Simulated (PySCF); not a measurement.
**C2H9AlFSi− (SMILES F[CH2][AlH2-][CH2][SiH3]) at 5 levels**

We compute a comparison of 5 runs (B3LYP/6-31G*, B3LYP/pcseg-1, M06-2X/pcseg-1, PBE0/def2-SVP, CCSD(T)/6-31G) of C2H9AlFSi−. The job is set up through a Python script.

The calculation is run with PySCF 2.14.0.

## 1. The system as given

The species is C2H9AlFSi− (14 atoms), meant as a singlet with charge -1. As SMILES, `F[CH2][AlH2-][CH2][SiH3]`. The shape comes from GFN2-xTB, which is rough for such elements, and wasn't checked as a minimum. This is one conformer, not always the lowest.

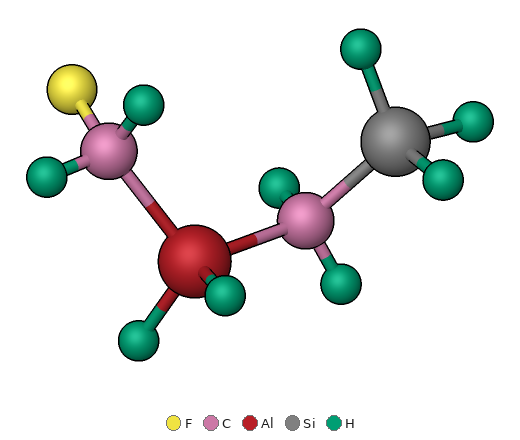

Viewed from a chosen angle; fluorine yellow, carbon pink, aluminium red, silicon grey, hydrogen teal.

## 2. Energy and forces at B3LYP/6-31G(d) (Cartesian functions) (run 1)

job.py reads:

```python
from pyscf import gto, dft

mol = gto.M(
    atom='''
F     -4.325300     0.856235     3.442382
C     -1.860341     1.886022     3.277862
Al     1.284144    -0.206150     2.260812
C      0.739998    -2.111750    -1.068357
Si     0.331231    -0.316227    -4.087780
H     -1.553884     2.743259     5.161560
H     -2.081892     3.519029     1.988937
H      3.374711     1.985290     2.012124
H      2.021931    -2.180801     4.431313
H      2.359096    -3.398465    -1.309788
H     -0.908920    -3.361842    -0.850622
H     -1.941221     1.284088    -4.172307
H      0.052780    -1.989844    -6.338463
H      2.507685     1.291174    -4.747672
''',
    verbose=4,
    charge=-1,
    max_memory=1860,
    unit='bohr',
    basis='6-31g*',
    cart=True,
)

mf = dft.RKS(mol)
mf.xc = 'b3lyp'
mf.conv_tol = 1e-10
mf.grids.level = 5
mf.kernel()
if not mf.converged:
    mf = mf.newton().run(mf.mo_coeff, mf.mo_occ)

e_final = mf.e_tot
print(f'total energy: {e_final:.8f} hartree')
grad = mf.nuc_grad_method().kernel()
dip = mf.dip_moment()
pop, q = mf.mulliken_pop()
```

Run with:

```
$ OMP_NUM_THREADS=1 python job.py
```

Log:

```text
PySCF version 2.14.0

[... 83 lines left out ...]
converged SCF energy = -713.422373018678
total energy: -713.42237302 hartree
[... 13 lines left out ...]
WARN: System has nonzero charge -1; the dipole moment is origin-dependent.
[... 2 lines left out ...]
Dipole moment(X, Y, Z, Debye): -0.66261, -0.02298, -3.45814
[... 77 lines left out ...]
pop of  4 Si 4pz          0.12501
pop of  4 Si 3dxx         0.01469
pop of  4 Si 3dxy         0.05232
pop of  4 Si 3dxz         0.01264
pop of  4 Si 3dyy        -0.00520
pop of  4 Si 3dyz         0.04821
pop of  4 Si 3dzz         0.02061
pop of  5  H 1s           0.53865
pop of  5  H 2s           0.39133
pop of  6  H 1s           0.53814
pop of  6  H 2s           0.38823
pop of  7  H 1s           0.49983
pop of  7  H 2s           0.68617
pop of  8  H 1s           0.50094
pop of  8  H 2s           0.68817
pop of  9  H 1s           0.51716
pop of  9  H 2s           0.36113
pop of  10  H 1s          0.51622
pop of  10  H 2s          0.35422
pop of  11  H 1s          0.52048
pop of  11  H 2s          0.58170
pop of  12  H 1s          0.51902
pop of  12  H 2s          0.61034
pop of  13  H 1s          0.52026
pop of  13  H 2s          0.58592
 ** Mulliken atomic charges  **
charge of    0F =     -0.37335
charge of    1C =     -0.16904
charge of    2Al =      0.21527
charge of    3C =     -0.68963
charge of    4Si =      0.33464
charge of    5H =      0.07003
charge of    6H =      0.07364
charge of    7H =     -0.18600
charge of    8H =     -0.18911
charge of    9H =      0.12170
charge of   10H =      0.12956
charge of   11H =     -0.10217
charge of   12H =     -0.12936
charge of   13H =     -0.10618
```

Run time: 59 s. Hardware: 1 thread of Intel Xeon at 2.70GHz, shared host; peak memory 1 GiB.

## 3. Energy and forces at B3LYP/pcseg-1 (run 2)

calc.py reads:

```python
# F[CH2][AlH2-][CH2][SiH3]
import pyscf.grad
from pyscf import gto, dft

mol = gto.Mole()
mol.atom = [
    ('F', (-2.288850, 0.453100, 1.821630)),
    ('C', (-0.984450, 0.998040, 1.734570)),
    ('Al', (0.679540, -0.109090, 1.196370)),
    ('C', (0.391590, -1.117490, -0.565350)),
    ('Si', (0.175280, -0.167340, -2.163160)),
    ('H', (-0.822280, 1.451670, 2.731380)),
    ('H', (-1.101690, 1.862190, 1.052500)),
    ('H', (1.785820, 1.050570, 1.064770)),
    ('H', (1.069960, -1.154030, 2.344950)),
    ('H', (1.248380, -1.798390, -0.693110)),
    ('H', (-0.480980, -1.779010, -0.450130)),
    ('H', (-1.027250, 0.679510, -2.207890)),
    ('H', (0.027930, -1.052980, -3.354170)),
    ('H', (1.327010, 0.683260, -2.512360)),
]
mol.verbose = 4
mol.spin = 0
mol.charge = -1
mol.max_memory = 1860
mol.basis = 'pcseg-1'
mol.build()

mf = dft.RKS(mol)
mf.xc = 'b3lyp'
mf.conv_tol = 1e-10
mf.grids.level = 5
mf.kernel()
if not mf.converged:
    mf = mf.newton().run(mf.mo_coeff, mf.mo_occ)

etot = mf.e_tot
print('E(%s) = %.9f' % ('B3LYP', etot))
grad = mf.Gradients().kernel()
dip = mf.dip_moment()
pop, q = mf.mulliken_pop()
```

Run with:

```
$ OMP_NUM_THREADS=1 python calc.py
```

Log:

```text
PySCF version 2.14.0

[... 82 lines left out ...]
converged SCF energy = -713.421594773803
[... 14 lines left out ...]
WARN: System has nonzero charge -1; the dipole moment is origin-dependent.
[... 2 lines left out ...]
Dipole moment(X, Y, Z, Debye): -0.43065,  0.09918, -3.48088
[... 99 lines left out ...]
pop of  9 H 1s            0.75668
pop of  9 H 2s            0.14952
pop of  9 H 2px           0.00800
pop of  9 H 2py           0.00654
pop of  9 H 2pz           0.00524
pop of  10 H 1s           0.75466
pop of  10 H 2s           0.14094
pop of  10 H 2px          0.00810
pop of  10 H 2py          0.00630
pop of  10 H 2pz          0.00535
pop of  11 H 1s           0.78043
pop of  11 H 2s           0.35461
pop of  11 H 2px          0.00443
pop of  11 H 2py          0.00245
pop of  11 H 2pz          0.00049
pop of  12 H 1s           0.77929
pop of  12 H 2s           0.39058
pop of  12 H 2px          0.00053
pop of  12 H 2py          0.00236
pop of  12 H 2pz          0.00403
pop of  13 H 1s           0.78024
pop of  13 H 2s           0.36057
pop of  13 H 2px          0.00404
pop of  13 H 2py          0.00246
pop of  13 H 2pz          0.00079
 ** Mulliken atomic charges  **
charge of    0F =     -0.41590
charge of    1C =     -0.08767
charge of    2Al =      0.52667
charge of    3C =     -0.67224
charge of    4Si =      0.47987
charge of    5H =      0.02230
charge of    6H =      0.02909
charge of    7H =     -0.28586
charge of    8H =     -0.28764
charge of    9H =      0.07403
charge of   10H =      0.08464
charge of   11H =     -0.14240
charge of   12H =     -0.17680
charge of   13H =     -0.14810
```

It took 1.7 min on 1 thread of Intel Xeon at 2.70GHz, shared host; peak memory 1.3 GiB.

## 4. Energy and forces at M06-2X/pcseg-1 (run 3)

job.py reads:

```python
from pyscf import gto, dft

molecule = gto.M(
    atom=[
    ('F', (-2.288850, 0.453100, 1.821630)),
    ('C', (-0.984450, 0.998040, 1.734570)),
    ('Al', (0.679540, -0.109090, 1.196370)),
    ('C', (0.391590, -1.117490, -0.565350)),
    ('Si', (0.175280, -0.167340, -2.163160)),
    ('H', (-0.822280, 1.451670, 2.731380)),
    ('H', (-1.101690, 1.862190, 1.052500)),
    ('H', (1.785820, 1.050570, 1.064770)),
    ('H', (1.069960, -1.154030, 2.344950)),
    ('H', (1.248380, -1.798390, -0.693110)),
    ('H', (-0.480980, -1.779010, -0.450130)),
    ('H', (-1.027250, 0.679510, -2.207890)),
    ('H', (0.027930, -1.052980, -3.354170)),
    ('H', (1.327010, 0.683260, -2.512360)),
],
    basis='pcseg-1',
    spin=0,
    max_memory=1860,
    verbose=3,
    charge=-1,
)

ks = dft.RKS(molecule)
ks.xc = 'm06-2x'
ks.grids.level = 5
ks.conv_tol = 1e-10
ks.kernel()
if not ks.converged:
    ks = ks.newton().run(ks.mo_coeff, ks.mo_occ)

e_final = ks.e_tot
print('E = %.10f Eh' % e_final)
grad = ks.nuc_grad_method().kernel()
dip = ks.dip_moment()
pop, q = ks.mulliken_pop()
```

Run with:

```
$ OMP_NUM_THREADS=1 python job.py
```

Log:

```text
converged SCF energy = -713.241958643364
E = -713.2419586434 Eh
--------------- RKS gradients ---------------
         x                y                z
0 F     0.0039259365     0.0097453024     0.0016913156
1 C    -0.0058217656    -0.0088185166     0.0000807747
2 Al     0.0147322442    -0.0011104079     0.0037940473
[... 10 lines of this table left out ...]
13 H    -0.0054725196    -0.0052826142    -0.0000093500
----------------------------------------------

WARN: System has nonzero charge -1; the dipole moment is origin-dependent.
Location of origin: [0. 0. 0.]

Dipole moment(X, Y, Z, Debye): -0.36947,  0.13481, -3.55440
[... 99 lines left out ...]
pop of  9 H 1s            0.74710
pop of  9 H 2s            0.13318
pop of  9 H 2px           0.00771
pop of  9 H 2py           0.00611
pop of  9 H 2pz           0.00451
pop of  10 H 1s           0.74509
pop of  10 H 2s           0.12347
pop of  10 H 2px          0.00785
pop of  10 H 2py          0.00586
pop of  10 H 2pz          0.00461
pop of  11 H 1s           0.76891
pop of  11 H 2s           0.36723
pop of  11 H 2px          0.00454
pop of  11 H 2py          0.00236
pop of  11 H 2pz          0.00024
pop of  12 H 1s           0.76808
pop of  12 H 2s           0.41162
pop of  12 H 2px          0.00031
pop of  12 H 2py          0.00234
pop of  12 H 2pz          0.00406
pop of  13 H 1s           0.76878
pop of  13 H 2s           0.37344
pop of  13 H 2px          0.00414
pop of  13 H 2py          0.00237
pop of  13 H 2pz          0.00056
 ** Mulliken atomic charges  **
charge of    0F =     -0.42850
charge of    1C =     -0.15358
charge of    2Al =      0.60814
charge of    3C =     -0.78834
charge of    4Si =      0.52303
charge of    5H =      0.04805
charge of    6H =      0.05390
charge of    7H =     -0.29550
charge of    8H =     -0.30274
charge of    9H =      0.10138
charge of   10H =      0.11312
charge of   11H =     -0.14328
charge of   12H =     -0.18640
charge of   13H =     -0.14929
```

Run time: 2.6 min. Hardware: 1 thread of Intel Xeon at 2.70GHz, shared host; peak memory 1.3 GiB.

Run 4 isn't shown in full; the table further down has it.

## 5. A single-point energy at CCSD(T)/6-31G (run 5)

start.xyz reads:

```xyz
14

F     -2.288850     0.453100     1.821630
C     -0.984450     0.998040     1.734570
Al     0.679540    -0.109090     1.196370
C      0.391590    -1.117490    -0.565350
Si     0.175280    -0.167340    -2.163160
H     -0.822280     1.451670     2.731380
H     -1.101690     1.862190     1.052500
H      1.785820     1.050570     1.064770
H      1.069960    -1.154030     2.344950
H      1.248380    -1.798390    -0.693110
H     -0.480980    -1.779010    -0.450130
H     -1.027250     0.679510    -2.207890
H      0.027930    -1.052980    -3.354170
H      1.327010     0.683260    -2.512360
```

job.py reads:

```python
from pyscf import gto, scf, cc

system = gto.M(
    atom='start.xyz',
    charge=-1,
    max_memory=1860,
    verbose=4,
    basis='6-31g',
)

hf = scf.RHF(system)
hf.conv_tol = 1e-10
hf.kernel()
if not hf.converged:
    hf = hf.newton().run(hf.mo_coeff, hf.mo_occ)

mycc = cc.CCSD(hf, frozen=13)
mycc.kernel()
e_t = mycc.ccsd_t()
etot = mycc.e_tot + e_t
print(f'total energy: {etot:.8f} hartree')
dip = hf.dip_moment()
pop, q = hf.mulliken_pop()
```

Run with:

```
$ OMP_NUM_THREADS=1 python job.py
```

Log:

```text
PySCF version 2.14.0

[... 70 lines left out ...]
converged SCF energy = -711.107215193209
[... 12 lines left out ...]
Init t2, MP2 energy = -711.508983033302  E_corr(MP2) -0.401767840092714
[... 12 lines left out ...]
CCSD converged
[... 2 lines left out ...]
total energy: -711.57298284 hartree
[... 1 line left out ...]
WARN: System has nonzero charge -1; the dipole moment is origin-dependent.
[... 2 lines left out ...]
Dipole moment(X, Y, Z, Debye): -0.00855,  0.22829, -3.80002
[... 47 lines left out ...]
pop of  4 Si 2pz          1.99201
pop of  4 Si 3px          0.60792
pop of  4 Si 3py          0.60017
pop of  4 Si 3pz          0.60912
pop of  4 Si 4px          0.06768
pop of  4 Si 4py          0.06291
pop of  4 Si 4pz          0.03152
pop of  5 H 1s            0.54611
pop of  5 H 2s            0.36823
pop of  6 H 1s            0.54551
pop of  6 H 2s            0.36680
pop of  7 H 1s            0.48701
pop of  7 H 2s            0.87663
pop of  8 H 1s            0.48838
pop of  8 H 2s            0.87605
pop of  9 H 1s            0.51664
pop of  9 H 2s            0.34004
pop of  10 H 1s           0.51505
pop of  10 H 2s           0.32922
pop of  11 H 1s           0.51403
pop of  11 H 2s           0.71939
pop of  12 H 1s           0.51071
pop of  12 H 2s           0.75419
pop of  13 H 1s           0.51377
pop of  13 H 2s           0.72418
 ** Mulliken atomic charges  **
charge of    0F =     -0.51415
charge of    1C =     -0.26090
charge of    2Al =      0.93825
charge of    3C =     -1.10376
charge of    4Si =      0.93249
charge of    5H =      0.08565
charge of    6H =      0.08769
charge of    7H =     -0.36364
charge of    8H =     -0.36443
charge of    9H =      0.14333
charge of   10H =      0.15573
charge of   11H =     -0.23342
charge of   12H =     -0.26490
charge of   13H =     -0.23795
```

It took 14 s on 1 thread of Intel Xeon at 2.70GHz, shared host; peak memory 0.24 GiB.

## 6. All runs side by side

```
run                               level  Cartesian functions      task  energy (Eh)  HOMO energy (eV)  LUMO energy (eV)  HOMO–LUMO gap (eV)  wall time
  1  B3LYP/6-31G* (Cartesian functions)                  yes  gradient  -713.422373             -1.73              4.80                6.54       59 s
  2                       B3LYP/pcseg-1                   no  gradient  -713.421595             -2.12              4.23                6.35    1.7 min
  3                      M06-2X/pcseg-1                   no  gradient  -713.241959             -3.66              4.98                8.63    2.6 min
  4                       PBE0/def2-SVP                   no  gradient  -712.675269             -2.20              5.04                7.24       79 s
  5                       CCSD(T)/6-31G                   no    energy  -711.572983             -5.59              7.71               13.30       14 s
```

## 7. Outcome

```
                                                    quantity          value
                                         run 5: total energy  -711.57298 Eh
                  run 5: HOMO energy (Hartree–Fock orbitals)       -5.59 eV
                  run 5: LUMO energy (Hartree–Fock orbitals)        7.71 eV
run 5: HOMO–LUMO gap (to an unbound level, set by the basis)       13.30 eV
         run 5: correlation energy (13 core orbitals frozen)     -465.8 mEh
                                       run 5: (T) correction      -8.99 mEh
                                        run 5: T1 diagnostic          0.011
```

What this shows: Over runs 1, 2, 3, 4 the HOMO–LUMO gap runs from 6.35 eV (B3LYP/pcseg-1) to 8.63 eV (M06-2X/pcseg-1). The empty levels of an anion lie above zero and hang on the basis. Totals of different functionals can't be ranked against each other. All runs together took 6.8 min, the longest 2.6 min.
